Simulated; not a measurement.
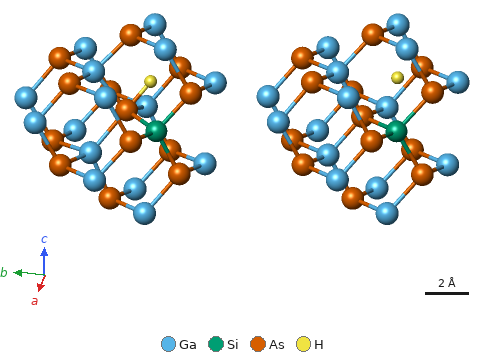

Two geometries of a defect cell of composition Ga31SiAs32H, drawn at one scale. One is the start of a relaxation, the other its converged end. The picture is a ball-and-stick view of the atoms within 5.0 Å of the atom that moves most (axes of the cell of the calculation (origin shifted)), seen from a free direction.

Method: DFT, PBEsol, PAW, plane waves. Set-up: plane-wave cutoff 420 eV; k-point mesh 1 × 1 × 1; mesh shifted by (0.25, 0.25, 0.25); no spin polarisation; atoms relaxed in a fixed cell; force threshold 0.03 eV/Å; at most 80 steps.

**Which of the two is the end point?**

The left one is the relaxed one. The atom that moves furthest is an As atom (0.42 Å along [−1 −1 1]). Largest moves by element: As 0.42 Å, H 0.30 Å, Ga 0.25 Å, Si 0.09 Å. The cell stays as it was. Among the contacts that change: As–H 2.462 → 1.752 Å, As–Ga 2.436 → 2.620 Å, As–Ga 2.386 → 2.474 Å, As–Si 2.493 → 2.412 Å. New bonds form, among them: As–H (2.46 → 1.75 Å). Among the angles between lasting bonds that change: As–Ga–As 108.9° → 95.9°, As–Ga–As 107.3° → 95.9°, Ga–As–Si 108.3° → 97.9°. Over 7 geometry steps the energy falls by 0.510 eV per cell of the calculation. The largest force component goes from 0.74 to 0.022 eV/Å. Cost: 8.5 s on 1 × NVIDIA GB200 with 8 threads of Arm Neoverse-V2, peak memory 2.1 GiB.
